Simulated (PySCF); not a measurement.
**C7H8O3Si (SMILES O=COc1cccc(O[SiH3])c1): density, localisation and related maps**

```xyz
19

O    -1.9276   -2.1064    1.2202
C    -2.6643   -1.6962    0.3752
O    -2.5181   -0.6352   -0.4032
C    -1.3894    0.1824   -0.3448
C    -1.5928    1.5297   -0.6131
C    -0.5077    2.3870   -0.6109
C     0.7630    1.9138   -0.3438
C     0.9619    0.5607   -0.0775
O     2.2094    0.1388    0.1743
Si    2.8544   -1.3161    0.5403
C    -0.1226   -0.3107   -0.0836
H    -3.6328   -2.1631    0.1199
H    -2.5903    1.8826   -0.8178
H    -0.6561    3.4358   -0.8171
H     1.6143    2.5762   -0.3366
H     2.2559   -1.8648    1.7553
H     4.2375   -0.9006    0.7054
H     2.6589   -2.2486   -0.5721
H     0.0366   -1.3558    0.1225
```

Geometry: GFN2-xTB.

These are results of PySCF, PBE0/pcSseg-1, SCF density, gas phase, non-relativistic, not measurements.

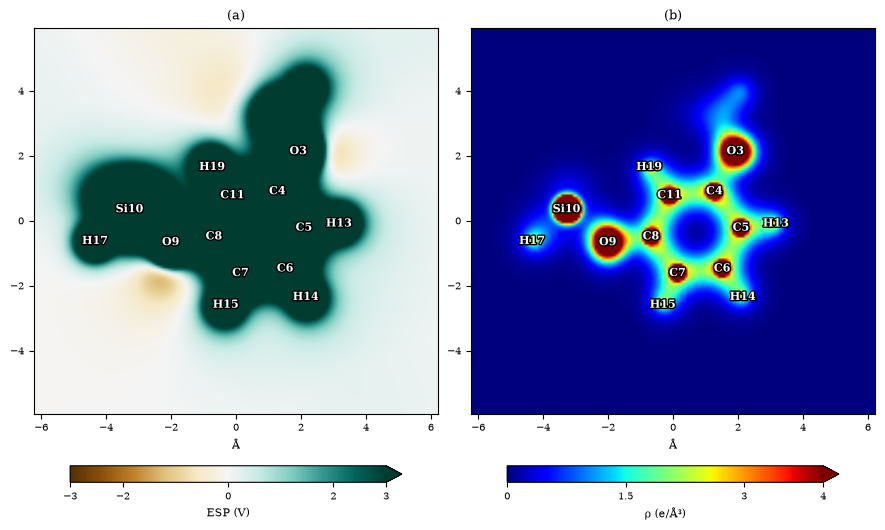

Figure 1. (a) molecular electrostatic potential; (b) electron density on the plane of atoms C8, O9 and Si10.

> Interpret the plot.

Atoms in the plane: O, C, Si and H. C–C (1.38 Å): the density is about 2.1 e/Å³ at the midpoint. Si–O (1.63 Å): ρ is about 1.1 e/Å³ halfway. C–H (1.08 Å): ρ at the midpoint is about 2 e/Å³. C–O (1.34 Å): the density is about 2.4 e/Å³ at the midpoint. Si–H (1.45 Å): ρ at the midpoint is about 0.84 e/Å³. In this plane, outside the dense part of the molecule, the potential is most negative (−1.2 V) near O9.

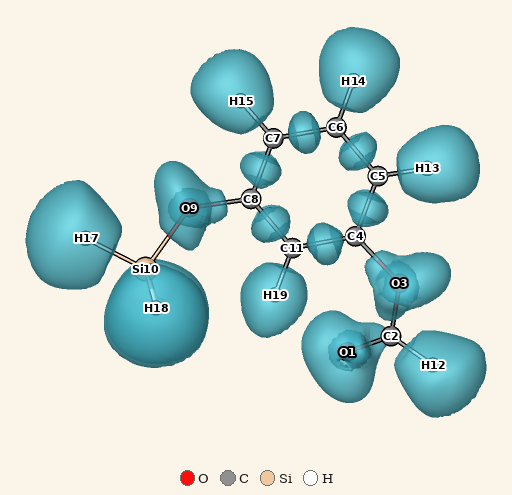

Figure 2. Isosurface of the ELF at 0.75 (cyan), seen across its widest extent. Core shells and regions of very low density are left out.

> Identify the bonds, lone pairs and shells in this picture.

The ELF exceeds this value in six regions between bonded C–C atoms (shared pairs), eight regions around hydrogen nuclei and three regions on O in which the atom's valence shell and bonds are merged.


C–O (1.19 Å): the ELF peaks at about 0.85 between the atoms: a multiple bond. C–C (1.38 Å): the ELF peaks at about 0.95 between the atoms: localised, covalent bonding.

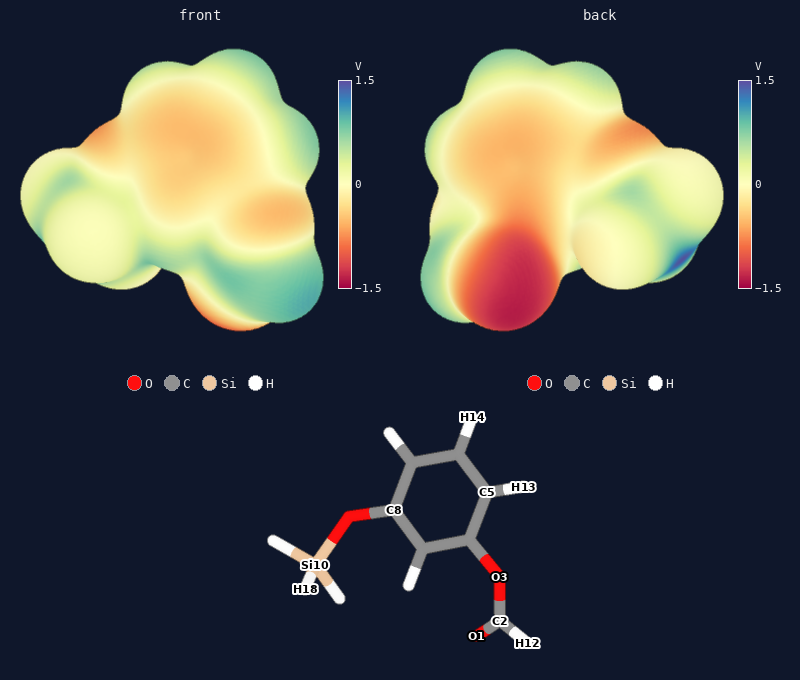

Figure 3. The molecular electrostatic potential painted on the density surface at 0.001 e/bohr³, seen from the front and from behind; red is negative and blue positive. The bare structure is drawn below in the same view.

> Where is the surface potential most negative and most positive?

The most negative region (about −1.3 V) lies over O1, the most positive (about +1.3 V) over Si10. O1 is a likely acceptor of a hydrogen bond.

Timing: the PBE0/pcSseg-1 NMR shielding run behind this (19 atoms in its input) took 63 s on one thread of Arm Neoverse V1, with a peak memory of 1.1 GiB. The host was shared, so the time is rough.
